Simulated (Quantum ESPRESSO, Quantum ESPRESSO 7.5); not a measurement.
# 1T-CdBr2, 1 layer: vacuum convergence

Which setting serves for 1T-CdBr2, 1 layer? The runs below step through one kind of setting.

Program: Quantum ESPRESSO 7.5. Level of theory: plane-wave DFT, PBE, SPMS norm-conserving pseudopotentials. Results are calculated unless marked as measured.

### Step 1. Starting point

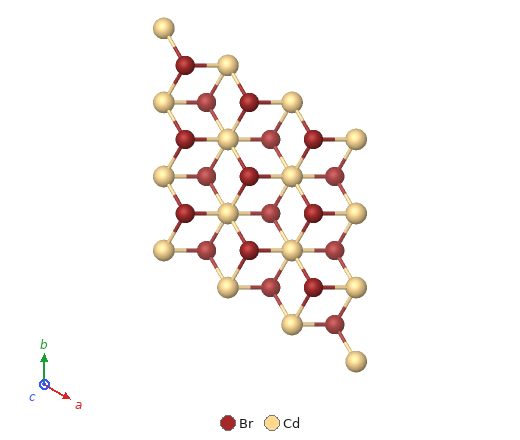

The starting structure, seen from above (bromine red, cadmium orange). 3×3×1 cells are drawn. Some periodic images of atoms are drawn too.

The cell holds 3 atoms: 2 Br and 1 Cd. Cell: a = 4.070 Å, b = 4.070 Å, c = 26.169 Å, α = 90.0°, β = 90.0°, γ = 120.0°. It derives from CdBr2. Vacuum lies along c.

### Step 2. Ground state: 24 Å of vacuum

The first run is the reference of the series.

Contents of c0.in:

```
&control
  prefix = 'c0'
  outdir = './out'
  pseudo_dir = './pseudo'
  calculation = 'scf'
  tprnfor = .true.
/
&system
  ibrav = 0
  nat = 3
  ntyp = 2
  ecutwfc = 60
  ecutrho = 240
  occupations = 'smearing'
  smearing = 'fd'
  degauss = 0.004
/
&electrons
  conv_thr = 1e-07
  mixing_beta = 0.4
  electron_maxstep = 120
  mixing_mode = 'local-TF'
/
ATOMIC_SPECIES
  Br  79.9040  35_Br_7_2.1_2.2_pbe_n_v1.0.upf
  Cd  112.4140  48_Cd_20_2.2_2.3_pbe_n_v1.0.upf
CELL_PARAMETERS angstrom
  4.07000000000000 0.00000000000000 0.00000000000000
  -2.03500000000000 3.52472339340267 0.00000000000000
  0.00000000000000 0.00000000000000 26.16897272151280
ATOMIC_POSITIONS crystal
  Br  0.666666666667 0.333333333333 0.458558313607
  Cd  0.000000000000 0.000000000000 0.500000000000
  Br  0.333333333333 0.666666666667 0.541441686393
K_POINTS automatic
  6 6 1 0 0 0
```

Run with:

```
$ OMP_NUM_THREADS=1 mpirun -n 4 pw.x -nk 2 -in c0.in > c0.out
```

Output:

```text
Program PWSCF v.7.5 starts
[citation notice left out]

     Parallel version (MPI & OpenMP), running on       4 processor cores
     Number of MPI processes:                 4
     Threads/MPI process:                     1

     MPI processes distributed on     1 nodes
[...]
Current dimensions of program PWSCF are:
     Max number of different atomic species (ntypx) = 10
     Max number of k-points (npk) =  40000
     Max angular momentum in pseudopotentials (lmaxx) =  4
     Message from routine setup:
     using ibrav=0 with symmetry is DISCOURAGED, use correct ibrav instead

     K-points division:     npool     =       2
     R & G space division:  proc/nbgrp/npool/nimage =       2
     Subspace diagonalization in iterative solution of the eigenvalue problem:
     a serial algorithm will be used

     Parallelization info
     --------------------
     sticks:   dense  smooth     PW     G-vecs:    dense   smooth      PW
     Min         483     483    141                79368    79368   12195
     Max         484     484    142                79377    79377   12206
     Sum         967     967    283               158745   158745   24401

     Using Slab Decomposition

     bravais-lattice index     =            0
     lattice parameter (alat)  =       7.6912  a.u.
     unit-cell volume          =    2533.3939 (a.u.)^3
     number of atoms/cell      =            3
     number of atomic types    =            2
     number of electrons       =        34.00
     number of Kohn-Sham states=           21
     kinetic-energy cutoff     =      60.0000  Ry
     charge density cutoff     =     240.0000  Ry
     scf convergence threshold =      1.0E-07
     mixing beta               =       0.4000
     number of iterations used =            8  local-TF  mixing
     Exchange-correlation= PBE
                           (   1   4   3   4   0   0   0)

     celldm(1)=   7.691185  celldm(2)=   0.000000  celldm(3)=   0.000000
     celldm(4)=   0.000000  celldm(5)=   0.000000  celldm(6)=   0.000000

     crystal axes: (cart. coord. in units of alat)
               a(1) = (   1.000000   0.000000   0.000000 )
               a(2) = (  -0.500000   0.866025   0.000000 )
               a(3) = (   0.000000   0.000000   6.429723 )

     reciprocal axes: (cart. coord. in units 2 pi/alat)
               b(1) = (  1.000000  0.577350 -0.000000 )
               b(2) = (  0.000000  1.154701  0.000000 )
               b(3) = (  0.000000 -0.000000  0.155528 )

     PseudoPot. # 1 for Br read from file:
     ./pseudo/35_Br_7_2.1_2.2_pbe_n_v1.0.upf
     Pseudo is Norm-conserving + core correction, Zval =  7.0
     Generated using ONCVPSP code by D. R. Hamann
     Using radial grid of 1096 points,  6 beta functions with:
                l(1) =   0
                l(2) =   0
                l(3) =   1
                l(4) =   1
                l(5) =   2
                l(6) =   2

     PseudoPot. # 2 for Cd read from file:
     ./pseudo/48_Cd_20_2.2_2.3_pbe_n_v1.0.upf
     Pseudo is Norm-conserving + core correction, Zval = 20.0
     Generated using ONCVPSP code by D. R. Hamann
     Using radial grid of 1376 points,  6 beta functions with:
                l(1) =   0
                l(2) =   0
                l(3) =   1
                l(4) =   1
                l(5) =   2
                l(6) =   2

     atomic species   valence    mass     pseudopotential
     Br                7.00    79.90400     Br( 1.00)
     Cd               20.00   112.41400     Cd( 1.00)

     12 Sym. Ops., with inversion, found

   Cartesian axes

     site n.     atom                  positions (alat units)
         1        Br     tau(   1) = (   0.5000000   0.2886751   2.9484029  )
         2        Cd     tau(   2) = (   0.0000000   0.0000000   3.2148615  )
         3        Br     tau(   3) = (  -0.0000000   0.5773503   3.4813201  )

     number of k points=     7  Fermi-Dirac smearing, width (Ry)=  0.0040
                       cart. coord. in units 2pi/alat
        k(    1) = (   0.0000000   0.0000000   0.0000000), wk =   0.0555556
        k(    2) = (   0.0000000   0.1924501   0.0000000), wk =   0.3333333
        k(    3) = (   0.0000000   0.3849002   0.0000000), wk =   0.3333333
        k(    4) = (   0.0000000  -0.5773503   0.0000000), wk =   0.1666667
        k(    5) = (   0.1666667   0.2886751   0.0000000), wk =   0.3333333
        k(    6) = (   0.1666667   0.4811252   0.0000000), wk =   0.6666667
        k(    7) = (   0.3333333   0.5773503   0.0000000), wk =   0.1111111

     Dense  grid:   158745 G-vectors     FFT dimensions: (  40,  40, 243)

     Estimated max dynamical RAM per process >     109.63 MB

     Estimated total dynamical RAM >     399.76 MB

     Initial potential from superposition of free atoms

     starting charge      33.9997, renormalised to      34.0000

     negative rho (up, down):  3.701E-05 0.000E+00
     Starting wfcs are   18 randomized atomic wfcs +    3 random wfcs

     total cpu time spent up to now is        0.6 secs

     per-process dynamical memory:    60.2 Mb

     Self-consistent Calculation

     iteration #  1     ecut=    60.00 Ry     beta= 0.40
     Davidson diagonalization with overlap
     ethr =  1.00E-02,  avg # of iterations =  6.0

     Threshold (ethr) on eigenvalues was too large:
     Diagonalizing with lowered threshold

     Davidson diagonalization with overlap
     ethr =  2.81E-04,  avg # of iterations =  4.7

     negative rho (up, down):  2.024E-05 0.000E+00

     total cpu time spent up to now is        3.5 secs

     total energy              =    -398.27487220 Ry
     estimated scf accuracy    <       0.09440727 Ry

     iteration #  2     ecut=    60.00 Ry     beta= 0.40
[...]
negative rho (up, down):  5.667E-04 0.000E+00

[...]
total energy              =    -398.25211964 Ry
     estimated scf accuracy    <       0.04562712 Ry

     iteration #  3     ecut=    60.00 Ry     beta= 0.40
[...]
negative rho (up, down):  1.921E-03 0.000E+00

[...]
total energy              =    -398.26066625 Ry
     estimated scf accuracy    <       0.00145894 Ry

     iteration #  4     ecut=    60.00 Ry     beta= 0.40
[...]
negative rho (up, down):  3.197E-03 0.000E+00

[...]
total energy              =    -398.26062019 Ry
     estimated scf accuracy    <       0.00037135 Ry

     iteration #  5     ecut=    60.00 Ry     beta= 0.40
[...]
negative rho (up, down):  3.456E-03 0.000E+00

[...]
total energy              =    -398.26063453 Ry
     estimated scf accuracy    <       0.00007549 Ry

     iteration #  6     ecut=    60.00 Ry     beta= 0.40
[...]
negative rho (up, down):  3.260E-03 0.000E+00

[...]
total energy              =    -398.26062285 Ry
     estimated scf accuracy    <       0.00007367 Ry

     iteration #  7     ecut=    60.00 Ry     beta= 0.40
[...]
negative rho (up, down):  1.999E-03 0.000E+00

[...]
total energy              =    -398.26060859 Ry
     estimated scf accuracy    <       0.00001678 Ry

     iteration #  8     ecut=    60.00 Ry     beta= 0.40
[...]
negative rho (up, down):  1.675E-03 0.000E+00

[...]
total energy              =    -398.26060367 Ry
     estimated scf accuracy    <       0.00000829 Ry

     iteration #  9     ecut=    60.00 Ry     beta= 0.40
[...]
negative rho (up, down):  5.193E-04 0.000E+00

[...]
total energy              =    -398.26058800 Ry
     estimated scf accuracy    <       0.00000425 Ry

     iteration # 10     ecut=    60.00 Ry     beta= 0.40
[...]
negative rho (up, down):  3.073E-04 0.000E+00

[...]
total energy              =    -398.26058738 Ry
     estimated scf accuracy    <       0.00000077 Ry

     iteration # 11     ecut=    60.00 Ry     beta= 0.40
[...]
negative rho (up, down):  2.212E-05 0.000E+00

[...]
total energy              =    -398.26058722 Ry
     estimated scf accuracy    <       0.00000013 Ry

     iteration # 12     ecut=    60.00 Ry     beta= 0.40
[...]
End of self-consistent calculation

          k = 0.0000 0.0000 0.0000 ( 19909 PWs)   bands (ev):

  -105.3173 -66.3715 -66.3632 -66.3632 -19.0803 -17.5226 -12.0244 -12.0244
   -11.4004 -11.2665 -11.2665  -6.8824  -5.3725  -5.3725  -4.9025  -4.7632
    -4.7632  -0.7918   1.1610   2.1798   2.3465

          k = 0.0000 0.1925 0.0000 ( 19961 PWs)   bands (ev):

  -105.3173 -66.3715 -66.3634 -66.3632 -18.9225 -17.6140 -11.9451 -11.8174
   -11.3767 -11.2820 -11.2745  -7.3430  -6.2986  -6.0139  -5.0934  -4.4708
    -4.4266   0.0711   1.5011   2.2338   2.4967

          k = 0.0000 0.3849 0.0000 ( 19898 PWs)   bands (ev):

  -105.3173 -66.3714 -66.3638 -66.3633 -18.5406 -17.8281 -11.7980 -11.5597
   -11.2969 -11.2516 -11.1679  -8.4100  -7.2239  -6.8478  -5.2090  -4.4516
    -4.1804   0.4077   1.8439   3.2137   3.5907

          k = 0.0000-0.5774 0.0000 ( 19806 PWs)   bands (ev):

  -105.3173 -66.3714 -66.3640 -66.3634 -18.2144 -18.0501 -11.7412 -11.6312
   -11.2056 -11.2053 -10.9585  -8.8041  -7.7279  -7.2118  -5.2400  -4.4517
    -4.1090   0.2500   2.1593   4.1300   4.3422

          k = 0.1667 0.2887 0.0000 ( 19899 PWs)   bands (ev):

  -105.3173 -66.3714 -66.3636 -66.3633 -18.6537 -17.7603 -11.8136 -11.5508
   -11.3727 -11.2700 -11.2325  -8.1453  -7.1212  -6.5985  -4.9721  -4.5229
    -4.3908   0.6767   2.1439   2.5303   3.2011

          k = 0.1667 0.4811 0.0000 ( 19858 PWs)   bands (ev):

  -105.3173 -66.3714 -66.3639 -66.3635 -18.2910 -17.9671 -11.6693 -11.5246
   -11.2934 -11.2055 -11.0848  -8.9048  -7.5571  -7.1505  -5.4926  -4.3418
    -4.2185   0.7905   2.8427   3.8572   4.1559

[...]
the Fermi energy is    -2.0353 ev

!    total energy              =    -398.26058725 Ry
     estimated scf accuracy    <          7.2E-09 Ry
     smearing contrib. (-TS)   =      -0.00000000 Ry
     internal energy E=F+TS    =    -398.26058725 Ry

     The total energy is F=E-TS. E is the sum of the following terms:
     one-electron contribution =   -2039.29452052 Ry
     hartree contribution      =    1015.39723359 Ry
     xc contribution           =     -63.69748180 Ry
     ewald contribution        =     689.33418147 Ry

     convergence has been achieved in  12 iterations

     Forces acting on atoms (cartesian axes, Ry/au):

     atom    1 type  1   force =     0.00000000    0.00000000   -0.12817333
     atom    2 type  2   force =     0.00000000    0.00000000    0.00000000
     atom    3 type  1   force =     0.00000000    0.00000000    0.12817333

     Total force =     0.181264     Total SCF correction =     0.000157

[...]
=------------------------------------------------------------------------------=
   JOB DONE.
=------------------------------------------------------------------------------=
```

Wall time 22 s (4 MPI ranks of Arm Neoverse V2, shared host); peak memory 0.51 GiB.

Numbers from this step:

| Quantity | Value |
| --- | --- |
| free energy | -5418.6113 eV |
| Fermi energy | -2.035 eV |
| valence top, on the run's zero | -4.109 eV |
| conduction bottom, on the run's zero | -0.7918 eV |
| gap by band count | 3.317 eV |

The program's own clock; routines nest. Time by routine:

```tsv
routine	wall time (s)	calls
PWSCF	21.38	1
electrons	20.56	1
c_bands	12.73	13
cegterg	12.04	52
h_psi	10.36	337
fftw	9.8	6830
vloc_psi	9	337
mix_rho	5.17	13
ffts	3.11	1366
sum_band	1.97	13
calbec	0.71	353
add_vuspsi	0.67	337
h_psi:calbec	0.65	337
v_of_rho	0.61	13
```

The run needed 12 iterations to bring the estimated error under 1e-07 Ry; the largest force on any atom, held or free, is 3.30 eV/Å, so this geometry is far from relaxed and its levels are not those of the real material.

### Step 3. Electrostatic potential

plot_num = 11 writes the bare and Hartree potential. It leaves out exchange and correlation, which fade slowly, so it flattens close to the surface.

Contents of c0.pot.in:

```
&inputpp
  prefix = 'c0'
  outdir = './out'
  filplot = 'c0.pot.dat'
  plot_num = 11
/
```

Run with:

```
$ OMP_NUM_THREADS=1 mpirun -n 4 pp.x -in c0.pot.in > c0.pot.out
```

Output:

```text
[banner, memory and clock lines left out]
Program POST-PROC v.7.5 starts

          URL

     ./out/c0.save/

     IMPORTANT: XC functional enforced from input :
     Exchange-correlation= PBE
                           (   1   4   3   4   0   0   0)
     Any further DFT definition will be discarded
     Please, verify this is what you really want

     Calling punch_plot, plot_num =  11
     Writing data to file  c0.pot.dat
     Message from routine chdens:
     namelist plot not found or invalid, exiting
```

Run time: 0.82 s. Hardware: 4 MPI ranks; peak memory 0.09 GiB.

This step gave:

- potential in the middle of the vacuum, over the valence top: 6.753 eV

Electrostatic potential energy of an electron; zero at the highest filled level of the SCF mesh. The potential energy, planar mean by z:

```tsv
z (Å)	potential energy, planar mean (eV)
0.0	6.75
2.5	6.75
5.0	6.75
7.5	6.75
10.0	6.67
12.5	-6.94
15.0	3.62
17.5	6.75
20.0	6.75
22.5	6.75
25.0	6.75
```

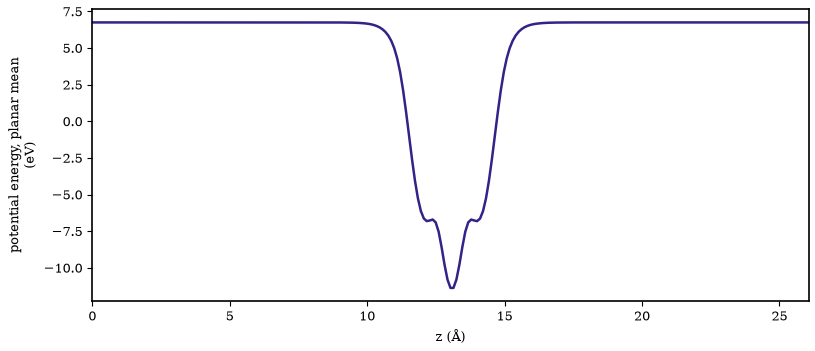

Potential energy, planar mean against z.

Inside the slab this potential holds the local part of the pseudopotentials, which can be repulsive at the nuclei; only its value in the vacuum has a meaning of its own.

### Step 4. Self-consistent run: 18 Å of vacuum

c2.in, as its differences from the input of step 2:

```diff
@@ -1,3 +1,3 @@
 &control
-  prefix = 'c0'
+  prefix = 'c2'
   outdir = './out'
@@ -29,7 +29,7 @@
   -2.03500000000000 3.52472339340267 0.00000000000000
-  0.00000000000000 0.00000000000000 26.16897272151280
+  0.00000000000000 0.00000000000000 20.16897272151280
 ATOMIC_POSITIONS crystal
-  Br  0.666666666667 0.333333333333 0.458558313607
+  Br  0.666666666667 0.333333333333 0.446229965416
   Cd  0.000000000000 0.000000000000 0.500000000000
-  Br  0.333333333333 0.666666666667 0.541441686393
+  Br  0.333333333333 0.666666666667 0.553770034584
 K_POINTS automatic
```

Run with:

```
$ OMP_NUM_THREADS=1 mpirun -n 4 pw.x -nk 2 -in c2.in > c2.out
```

Output:

```text
[banner, memory and clock lines left out]
Program PWSCF v.7.5 starts
[...]
Message from routine setup:
[...]
number of electrons       =        34.00
     number of Kohn-Sham states=           21
     kinetic-energy cutoff     =      60.0000  Ry
     charge density cutoff     =     240.0000  Ry
[...]
number of k points=     7  Fermi-Dirac smearing, width (Ry)=  0.0040
[...]
Dense  grid:   122437 G-vectors     FFT dimensions: (  40,  40, 192)
[...]
negative rho (up, down):  2.561E-05 0.000E+00
     Starting wfcs are   18 randomized atomic wfcs +    3 random wfcs
[...]
negative rho (up, down):  1.000E-05 0.000E+00
[...]
estimated scf accuracy    <       0.09438878 Ry
[...]
negative rho (up, down):  8.093E-04 0.000E+00
[...]
estimated scf accuracy    <       0.05049418 Ry
[...]
negative rho (up, down):  2.761E-03 0.000E+00
[...]
estimated scf accuracy    <       0.00210212 Ry
[...]
negative rho (up, down):  4.947E-03 0.000E+00
[...]
estimated scf accuracy    <       0.00058113 Ry
[...]
negative rho (up, down):  4.904E-03 0.000E+00
[...]
estimated scf accuracy    <       0.00012162 Ry
[...]
negative rho (up, down):  4.677E-03 0.000E+00
[...]
estimated scf accuracy    <       0.00006030 Ry
[...]
negative rho (up, down):  1.888E-03 0.000E+00
[...]
estimated scf accuracy    <       0.00002645 Ry
[...]
negative rho (up, down):  1.053E-03 0.000E+00
[...]
estimated scf accuracy    <       0.00000805 Ry
[...]
negative rho (up, down):  1.531E-04 0.000E+00
[...]
estimated scf accuracy    <       0.00001574 Ry
[...]
negative rho (up, down):  8.045E-05 0.000E+00
[...]
estimated scf accuracy    <       0.00000058 Ry
[...]
negative rho (up, down):  1.313E-05 0.000E+00
[...]
estimated scf accuracy    <       0.00000011 Ry
[...]
the Fermi energy is    -1.2480 ev
!    total energy              =    -398.26057825 Ry
     estimated scf accuracy    <          6.6E-09 Ry
     smearing contrib. (-TS)   =      -0.00000000 Ry
     internal energy E=F+TS    =    -398.26057825 Ry
[...]
one-electron contribution =   -1511.30382028 Ry
     hartree contribution      =     752.38529402 Ry
     xc contribution           =     -63.69747908 Ry
     ewald contribution        =     424.35542709 Ry
     convergence has been achieved in  12 iterations
[...]
Total force =     0.181263     Total SCF correction =     0.000013
[...]
```

Wall time 17 s (4 MPI ranks); peak memory 0.43 GiB.

This step gave:

```
free energy                          : -5418.6112 eV
Fermi energy                         : -1.248 eV
valence top, on the run's zero       : -3.322 eV
conduction bottom, on the run's zero : -0.005222 eV
```

The program's own clock; routines nest. Time by routine:

```tsv
routine	wall time (s)	calls
PWSCF	16.02	1
electrons	15.37	1
c_bands	9.71	13
cegterg	9.14	52
h_psi	7.78	310
fftw	7.27	6988
vloc_psi	6.72	310
mix_rho	3.68	13
ffts	2.07	1366
sum_band	1.44	13
calbec	0.55	326
add_vuspsi	0.52	310
h_psi:calbec	0.5	310
v_of_rho	0.48	13
```

### Step 5. Potential by pp.x

Contents of c2.pot.in:

```
&inputpp
  prefix = 'c2'
  outdir = './out'
  filplot = 'c2.pot.dat'
  plot_num = 11
/
```

Run with:

```
$ OMP_NUM_THREADS=1 mpirun -n 4 pp.x -in c2.pot.in > c2.pot.out
```

Elapsed: 0.79 s, on 4 MPI ranks; peak memory 0.12 GiB; 2.8 s of CPU time.

Counted from each run's own zero (the valence top), the vacuum level differs from the first run's by -0 meV.

(Part 1 of 2 ends here.)

[Logs are printed without paths, hosts, clocks, repeated set-up lines and the standing remarks that a program may print on its own settings, such as how far it seeks lower states.]

[Hosts, paths, dates, database ids (printed as entryN), source tags and the programs' standing remarks are cut or masked in the printed files.]

[Maps of the electrostatic potential energy from the unnamed code leave out the sawtooth potential of an applied field or a dipole correction, so their vacuum need not be flat; planar profiles and work functions include it.]
